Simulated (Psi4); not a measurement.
## Single-point calculation of CH$_{2}$Cl$_{2}$FSi

The run: single-point calculation of CH$_{2}$Cl$_{2}$FSi, multiplicity 2, SMILES [CH2][Si](F)(Cl)Cl. Method and program: MP2/6-31G*, UHF (Psi4 1.11).

The geometry comes from this level: PBE0-D4/def2-TZVP.

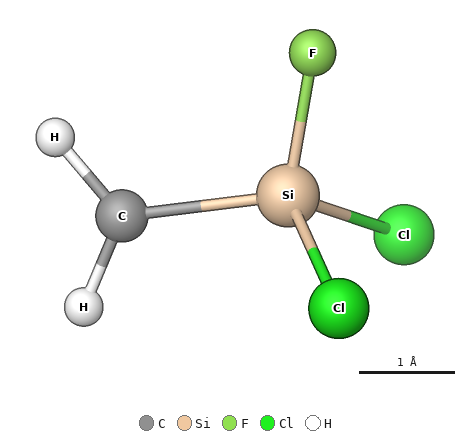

The structure as given in the input (ball-and-stick view, seen at a tilt).

Input file (ch2cl2fsi.in):
```
memory 1600 MB

molecule geom {
  0 2
  C     -0.249900     0.759600     0.827800
  Si     0.208900    -0.467800    -0.425900
  F      1.413100    -1.346800     0.107300
  Cl    -1.333500    -1.722100    -0.846700
  Cl     0.808700     0.413900    -2.156100
  H      0.279000     0.836900     1.771400
  H     -1.065100     1.458100     0.676600
  symmetry c1
}

set basis 6-31G*
set reference uhf
set scf_type df
set num_frozen_docc 17
set guess sadno

E = energy('mp2')
print_variables()
```

Launched with:
```bash
psi4 ch2cl2fsi.in ch2cl2fsi.out -n 1
```

Output:
```
Psi4 1.11 release

   => Loading Basis Set <=

    Name: 6-31G*
    Role: ORBITAL
    Keyword: BASIS

         ---------------------------------------------------------
                                   SCF
                              UHF Reference
                        1 Threads,   1525 MiB Core
         ---------------------------------------------------------

  ==> Geometry <==

    Molecular point group: c1
    Full point group: C1

    Geometry (in Angstrom), charge = 0, multiplicity = 2:

       Center              X                  Y                   Z               Mass
    ------------   -----------------  -----------------  -----------------  -----------------
         C           -0.330465372721     1.317100063274     1.610520451274    12.000000000000
         SI           0.128334627279     0.089700063274     0.356820451274    27.976926534650
         F            1.332534627279    -0.789299936726     0.890020451274    18.998403162730
         CL          -1.414065372721    -1.164599936726    -0.063979548726    34.968852682000
         CL           0.728134627279     0.971400063274    -1.373379548726    34.968852682000
         H            0.198434627279     1.394400063274     2.554120451274     1.007825032230
         H           -1.145665372721     2.015600063274     1.459320451274     1.007825032230

  Running in c1 symmetry.

  Rotational constants: A =      0.09404  B =      0.06588  C =      0.05557 [cm^-1]
  Rotational constants: A =   2819.26691  B =   1974.98752  C =   1666.02669 [MHz]
  Nuclear repulsion =  360.769217238726696

  Charge       = 0
  Multiplicity = 2
  Electrons    = 65
  Nalpha       = 33
  Nbeta        = 32

  ==> Algorithm <==

  SCF Algorithm Type is DF.
  DIIS enabled.
  MOM disabled.
  Fractional occupation disabled.
  Guess Type is SADNO.
  Energy threshold   = 1.00e-08
  Density threshold  = 1.00e-08
  Integral threshold = 1.00e-12

  ==> Primary Basis <==

  Basis Set: 6-31G*
    Blend: 6-31G*
    Number of shells: 40
    Number of basis functions: 91
    Number of Cartesian functions: 91
    Spherical Harmonics?: false
    Max angular momentum: 2

   => Loading Basis Set <=

    Name: (6-31G* AUX)
    Role: JKFIT
    Keyword: DF_BASIS_SCF

  ==> Integral Setup <==

  DFHelper Memory: AOs need 0.041 GiB; user supplied 1.118 GiB.
  SCF_SUBTYPE=INCORE selected. In-core MEM_DF algorithm will be used.
  Using in-core AOs.

  ==> MemDFJK: Density-Fitted J/K Matrices <==

    J tasked:                   Yes
    K tasked:                   Yes
    wK tasked:                   No
    Memory [MiB]:              1144
    Algorithm:                 Core
    Schwarz Cutoff:           1E-12
    Mask sparsity (%):       1.9321
    Fitting Condition:        1E-10

   => Auxiliary Basis Set <=

  Basis Set: (6-31G* AUX)
    Blend: CC-PVDZ-JKFIT
    Number of shells: 174
    Number of basis functions: 602
    Number of Cartesian functions: 602
    Spherical Harmonics?: false
    Max angular momentum: 3

  Minimum eigenvalue in the overlap matrix is 5.5392270222E-03.
  Reciprocal condition number of the overlap matrix is 9.2155869553E-04.
    Using symmetric orthogonalization.

  ==> Pre-Iterations <==

   -------------------------------------------------------
    Irrep   Nso     Nmo     Nalpha   Nbeta   Ndocc  Nsocc
   -------------------------------------------------------
     A         91      91      33      32      32       1
   -------------------------------------------------------
    Total      91      91      33      32      32       1
   -------------------------------------------------------

  ==> Iterations <==

                           Total Energy        Delta E     RMS |[F,P]|

   @DF-UHF iter   1: -1345.46175437968759   -1.34546e+03   1.98837e-02 ADIIS/DIIS
   @DF-UHF iter   2: -1346.38953631932827   -9.27782e-01   4.85373e-03 ADIIS/DIIS
   @DF-UHF iter   3: -1346.48077842865541   -9.12421e-02   1.77003e-03 ADIIS/DIIS
   @DF-UHF iter   4: -1346.49308226755647   -1.23038e-02   3.75596e-04 ADIIS/DIIS
   @DF-UHF iter   5: -1346.49379309857318   -7.10831e-04   1.27097e-04 ADIIS/DIIS
   @DF-UHF iter   6: -1346.49391386711295   -1.20769e-04   3.76645e-05 DIIS
   @DF-UHF iter   7: -1346.49393040607720   -1.65390e-05   1.88812e-05 DIIS
   @DF-UHF iter   8: -1346.49393586877954   -5.46270e-06   7.41717e-06 DIIS
   @DF-UHF iter   9: -1346.49393684409142   -9.75312e-07   1.77963e-06 DIIS
   @DF-UHF iter  10: -1346.49393689052522   -4.64338e-08   6.07253e-07 DIIS
   @DF-UHF iter  11: -1346.49393689525186   -4.72664e-09   1.92765e-07 DIIS
   @DF-UHF iter  12: -1346.49393689575913   -5.07271e-10   5.36639e-08 DIIS
   @DF-UHF iter  13: -1346.49393689580302   -4.38831e-11   1.98610e-08 DIIS
   @DF-UHF iter  14: -1346.49393689580870   -5.68434e-12   6.84050e-09 DIIS
  Energy and wave function converged.

  ==> Post-Iterations <==

   @Spin Contamination Metric:   9.745151700E-03
   @S^2 Expected:                7.500000000E-01
   @S^2 Observed:                7.597451517E-01
   @S   Expected:                5.000000000E-01
   @S   Observed:                5.000000000E-01

    Orbital Energies [Eh]
    ---------------------

    Alpha Occupied:

       1A   -104.833620     2A   -104.833497     3A    -68.902988
       4A    -26.323653     5A    -11.273207     6A    -10.570884
       7A    -10.570758     8A     -8.039892     9A     -8.039775
      10A     -8.037252    11A     -8.037130    12A     -8.037080
      13A     -8.036951    14A     -6.247545    15A     -4.355841
      16A     -4.355543    17A     -4.353083    18A     -1.617689
      19A     -1.140524    20A     -1.109004    21A     -0.989468
      22A     -0.777806    23A     -0.696135    24A     -0.695444
      25A     -0.657827    26A     -0.615337    27A     -0.565102
      28A     -0.562100    29A     -0.505219    30A     -0.490139
      31A     -0.488515    32A     -0.471776    33A     -0.423884

    Alpha Virtual:

      34A      0.161374    35A      0.181110    36A      0.209751
      37A      0.220574    38A      0.265338    39A      0.293888
      40A      0.314894    41A      0.358128    42A      0.436634
      43A      0.487310    44A      0.545304    45A      0.579981
      46A      0.610675    47A      0.634068    48A      0.677938
      49A      0.700583    50A      0.702224    51A      0.710175
      52A      0.715996    53A      0.732833    54A      0.816219
      55A      0.818531    56A      0.938611    57A      0.984056
      58A      1.055919    59A      1.090966    60A      1.119729
      61A      1.129042    62A      1.131360    63A      1.136187
      64A      1.154522    65A      1.157311    66A      1.165391
      67A      1.184564    68A      1.217047    69A      1.277878
      70A      1.305887    71A      1.527252    72A      1.593586
      73A      1.605133    74A      1.670518    75A      1.673829
      76A      1.883925    77A      1.941910    78A      2.019334
      79A      2.118977    80A      2.137133    81A      2.278313
      82A      2.310668    83A      2.320456    84A      2.464257
      85A      2.594793    86A      3.208507    87A      3.257513
      88A      4.490605    89A      4.664755    90A      4.690518
      91A      4.772819

    Beta Occupied:

       1A   -104.833383     2A   -104.833248     3A    -68.903512
       4A    -26.323726     5A    -11.251386     6A    -10.570627
       7A    -10.570487     8A     -8.039452     9A     -8.039305
      10A     -8.036941    11A     -8.036803    12A     -8.036671
      13A     -8.036526    14A     -6.248409    15A     -4.356217
      16A     -4.355576    17A     -4.354541    18A     -1.617891
      19A     -1.137942    20A     -1.106991    21A     -0.902430
      22A     -0.774813    23A     -0.695239    24A     -0.693798
      25A     -0.652336    26A     -0.602385    27A     -0.555921
      28A     -0.550830    29A     -0.504141    30A     -0.483782
      31A     -0.478417    32A     -0.469442

    Beta Virtual:

      33A      0.058690    34A      0.164001    35A      0.185419
      36A      0.220261    37A      0.268252    38A      0.270903
      39A      0.298430    40A      0.329655    41A      0.361024
      42A      0.449781    43A      0.488082    44A      0.552066
      45A      0.581525    46A      0.612985    47A      0.648015
      48A      0.682964    49A      0.701789    50A      0.704635
      51A      0.716943    52A      0.723299    53A      0.743481
      54A      0.819872    55A      0.907623    56A      0.956726
      57A      0.991983    58A      1.068570    59A      1.099006
      60A      1.126758    61A      1.130335    62A      1.137236
      63A      1.147713    64A      1.157170    65A      1.163917
      66A      1.182554    67A      1.196467    68A      1.221802
      69A      1.280391    70A      1.312340    71A      1.529027
      72A      1.595197    73A      1.605471    74A      1.672418
      75A      1.674299    76A      1.942296    77A      1.975153
      78A      2.076242    79A      2.119416    80A      2.161473
      81A      2.280863    82A      2.311496    83A      2.383184
      84A      2.493707    85A      2.607186    86A      3.208342
      87A      3.258152    88A      4.518515    89A      4.666231
      90A      4.691023    91A      4.773422

    Final Occupation by Irrep:
              A
    DOCC [    32 ]
    SOCC [     1 ]
    NA   [    33 ]
    NB   [    32 ]

  @DF-UHF Final Energy: -1346.49393689580870

   => Energetics <=

    Nuclear Repulsion Energy =            360.7692172387266965
    One-Electron Energy =               -2581.8184725743158197
    Two-Electron Energy =                 874.5553184397801942
    Total Energy =                      -1346.4939368958087016

  UHF NO Occupations:
  HONO-2 :   31  A 1.9991255
  HONO-1 :   32  A 1.9967663
  HONO-0 :   33  A 1.0000000
  LUNO+0 :   34  A 0.0032337
  LUNO+1 :   35  A 0.0008745
  LUNO+2 :   36  A 0.0006629
  LUNO+3 :   37  A 0.0000936

Computation Completed

Properties will be evaluated at   0.000000,   0.000000,   0.000000 [a0]

Properties computed using the SCF density matrix

 Multipole Moments:

 ------------------------------------------------------------------------------------
     Multipole            Electronic (a.u.)      Nuclear  (a.u.)        Total (a.u.)
 ------------------------------------------------------------------------------------

 L = 1.  Multiply by 2.5417464519 to convert [e a0] to [Debye]
 Dipole X            :          1.2663868           -1.5143306           -0.2479438
 Dipole Y            :         -3.4453412            4.1201776            0.6748365
 Dipole Z            :         -3.5496002            4.2464590            0.6968588
 Magnitude           :                                                    1.0012455

 ------------------------------------------------------------------------------------

	total time  =          2 seconds =       0.03 minutes

  //>>>>>>>>>>>>>>>>>>>>>>>>>>>>>>>>>>>//
  //               DFMP2               //
  //<<<<<<<<<<<<<<<<<<<<<<<<<<<<<<<<<<<//

   => Loading Basis Set <=

    Name: (6-31G* AUX)
    Role: RIFIT
    Keyword: DF_BASIS_MP2

	 --------------------------------------------------------
	                          DF-MP2
	      2nd-Order Density-Fitted Moller-Plesset Theory
	              UMP2 Wavefunction,   1 Threads

	 --------------------------------------------------------

	 --------------------------------------------------------
	                 NBF =    91, NAUX =   368
	 --------------------------------------------------------
	   CLASS    FOCC     OCC    AOCC    AVIR     VIR    FVIR
	   ALPHA      17      33      16      58      58       0
	    BETA      17      32      15      59      59       0
	 --------------------------------------------------------

	-----------------------------------------------------------
	 ==================> DF-MP2 Energies <====================
	-----------------------------------------------------------
	 Reference Energy          =   -1346.4939368958087016 [Eh]
	 Singles Energy            =      -0.0000000000000000 [Eh]
	 Same-Spin Energy          =      -0.1641243657907137 [Eh]
	 Opposite-Spin Energy      =      -0.4462941391528094 [Eh]
	 Correlation Energy        =      -0.6104185049435230 [Eh]
	 Total Energy              =   -1347.1043554007521834 [Eh]
	-----------------------------------------------------------
	 ================> DF-SCS-MP2 Energies <==================
	-----------------------------------------------------------
	 SCS Same-Spin Scale       =       0.3333333333333333 [-]
	 SCS Opposite-Spin Scale   =       1.2000000000000000 [-]
	 SCS Same-Spin Energy      =      -0.0547081219302379 [Eh]
	 SCS Opposite-Spin Energy  =      -0.5355529669833712 [Eh]
	 SCS Correlation Energy    =      -0.5902610889136091 [Eh]
	 SCS Total Energy          =   -1347.0841979847223229 [Eh]
	-----------------------------------------------------------

	total time  =          0 seconds =       0.00 minutes

  Variable Map:
  ----------------------------------------------------------------------------
  "CURRENT CORRELATION ENERGY"           =>      -0.610418504944
  "CURRENT ENERGY"                       =>   -1347.104355400752
  "CURRENT REFERENCE ENERGY"             =>   -1346.493936895809
  "CUSTOM SCS-MP2 CORRELATION ENERGY"    =>      -0.590261088914
  "CUSTOM SCS-MP2 TOTAL ENERGY"          =>   -1347.084197984722
  "DD SOLVATION ENERGY"                  =>       0.000000000000
  "HF KINETIC ENERGY"                    =>    1345.802705477912
  "HF POTENTIAL ENERGY"                  =>   -2692.296642373721
  "HF TOTAL ENERGY"                      =>   -1346.493936895809
  "HF VIRIAL RATIO"                      =>       2.000513620173
  "MP2 CORRELATION ENERGY"               =>      -0.610418504944
  "MP2 DOUBLES ENERGY"                   =>      -0.610418504944
  "MP2 OPPOSITE-SPIN CORRELATION ENERGY" =>      -0.446294139153
  "MP2 SAME-SPIN CORRELATION ENERGY"     =>      -0.164124365791
  "MP2 SINGLES ENERGY"                   =>      -0.000000000000
  "MP2 TOTAL ENERGY"                     =>   -1347.104355400752
  "NUCLEAR REPULSION ENERGY"             =>     360.769217238727
  "ONE-ELECTRON ENERGY"                  =>   -2581.818472574316
  "PCM POLARIZATION ENERGY"              =>       0.000000000000
  "PE ENERGY"                            =>       0.000000000000
  "SCF ITERATION ENERGY"                 =>   -1346.493936895809
  "SCF ITERATIONS"                       =>      14.000000000000
  "SCF TOTAL ENERGY"                     =>   -1346.493936895809
  "SCS-MP2 CORRELATION ENERGY"           =>      -0.590261088914
  "SCS-MP2 TOTAL ENERGY"                 =>   -1347.084197984722
  "TWO-ELECTRON ENERGY"                  =>     874.555318439780

  Array Variable Map:
  ----------------------------------------------------------------------------
  "CURRENT DIPOLE"                       =>      -0.247943804223 ... 0.696858823825 1 by 3
  "SCF DIPOLE"                           =>      -0.247943804223 ... 0.696858823825 1 by 3
  "SCF TOTAL ENERGIES"                   =>   -1345.461754379688 ... -1346.493936895809 1 by 14

    Psi4 run time: 0:00:01.68
```

Summary:

```tsv
quantity	value
outcome	converged
total energy	−1347.104355 hartree
SCF energy	−1346.493937 hartree
MP2 energy	−1347.104355 hartree
correlation energy	−0.610419 hartree
basis functions	91
⟨S²⟩	0.760
hardware	1 thread of Intel Xeon (Sapphire Rapids), 16 GiB of memory available, shared host
wall time	2.6 s
peak memory	0.24 GiB
```
